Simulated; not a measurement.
# Electron transmission: linear Pt chain; HH set into the chain

The transmission of a linear Pt chain; HH set into the chain, at zero bias (PBE). The grey steps count the channels that the perfect lead has open at each energy, the most that could pass. Spin–orbit coupling is left out. Both spins are treated alike.

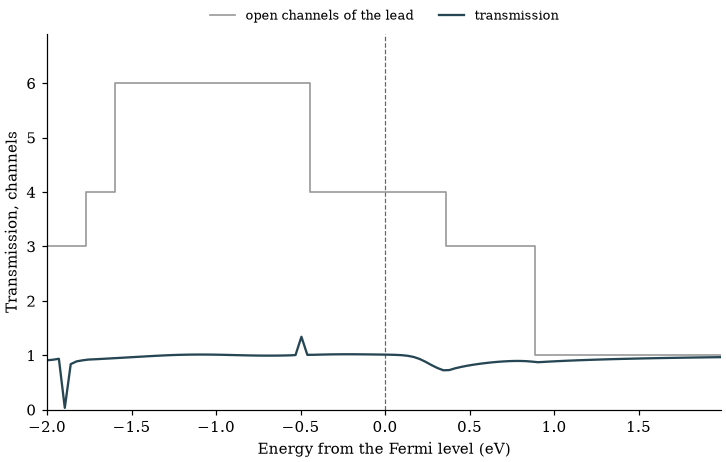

At the Fermi level the lead offers four channels for each spin, of which 1.01 get through. That makes a conductance of 1.01 G₀ (G₀ = 2e²/h). From 1.7 to 2.0 eV over 95 % of what the lead offers passes. The leads are straight, evenly spaced chains, which a free chain of such atoms needn't be.

Values given without a source come from calculations.

Cost of the run (SCF, transmission and DOS, PBE, H2Pt13, 15 atoms, k-mesh 1×1×4, cutoff 420 eV): 20 s of wall time on 4 threads of AMD EPYC 9R45 (Zen 5), shared host.
